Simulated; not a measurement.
SiNH3ClO: single-point calculation

The run: single-point calculation of SiNH3ClO, multiplicity 2, SMILES [NH][SiH](O)Cl. Method and program: MP2/def2-SVP, UHF.

The geometry was optimised with B3LYP/def2-SVP.

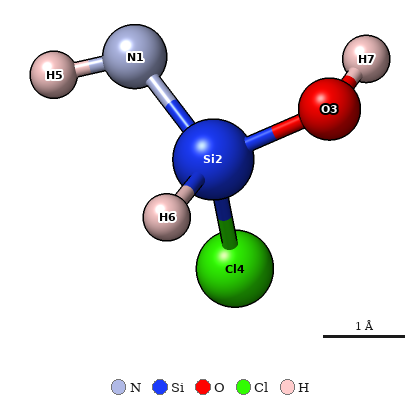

**Figure 1.** The structure as given in the input (ball-and-stick view, seen at a tilt; atoms are numbered from 1 in the order of the input).

## Input
```yaml
basis:
  gaussian:
    orbitals: def2-SVP
crystal:
  periodic: [false, false, false]
  atoms:
    - {symbol: "N", position_ang: [-0.311880, 1.118189, -0.889613]}
    - {symbol: Si, position_ang: [-0.077963, -0.110195, 0.338665]}
    - {symbol: O, position_ang: [1.484175, -0.634246, 0.309813]}
    - {symbol: Cl, position_ang: [-1.408762, -1.614302, -0.222836]}
    - {symbol: H, position_ang: [-1.156012, 1.694807, -0.765737]}
    - {symbol: H, position_ang: [-0.349100, 0.277063, 1.739446]}
    - {symbol: H, position_ang: [1.880841, -0.799217, -0.555436]}
magnetization:
  spin_polarized: true
  initial_magnetization: 1
correlation:
  method: mp2
  frozen_orbitals: {Cl: 5, H: 0, "N": 1, O: 1, Si: 5}
```

Machine: 1 thread of Intel Xeon (Granite Rapids), 32 GiB of memory available, shared host.

Command:
```bash
dft run job.yaml --threads 1 --pin off --max-ram 3480MiB --events-out events.jsonl --progress --plain --runs-dir runs
```

## What the program printed
```
Functional definition: HF
  name "HF"
  exchange = exact_x
  correlation = 0
751 factors; integrals over basis functions are off by at most 9.9e-4 eV
mean field evaluation 1: about -23921.6195 eV, gradient 2.6e1 eV
mean field evaluation 2: about -23921.6210 eV, gradient 2.6e1 eV
mean field evaluation 4: about -23924.8977 eV, gradient 2.6e0 eV
mean field evaluation 8: about -23924.9715 eV, gradient 1.7e-1 eV
mean field evaluation 16: about -23924.2673 eV, gradient 5.7e0 eV
mean field -23924.97222654 eV, -879.2265123968 hartree, gradient 3.7e-6 eV, S^2 0.757451; 3 other end points of the search recorded, 0 dependent functions left out
12 core orbitals not correlated: weight in the atoms' cores, before any rotation towards them, 1.000 or more for the frozen orbitals, at most 0.000 for the correlated occupied ones
reference -23924.97222654 eV, -879.2265123968 hartree; 13, 12 occupied and 54, 55 virtual orbitals, 751 factors
second order -14.75112709 eV of doubles, -0.00000000 eV of singles
Total energy: -23939.72335363 eV, -879.7686063188 hartree
```

## Results in brief

- outcome: converged
- total energy: −879.768606 hartree
- SCF energy: −879.226512 hartree
- MP2 energy: −879.768606 hartree
- correlation energy: −0.542094 hartree
- basis functions: 79
- ⟨S²⟩: 0.757
- SCF solution under orbital rotations: stable
- wall time: 1.2 s
- peak memory: 0.18 GiB
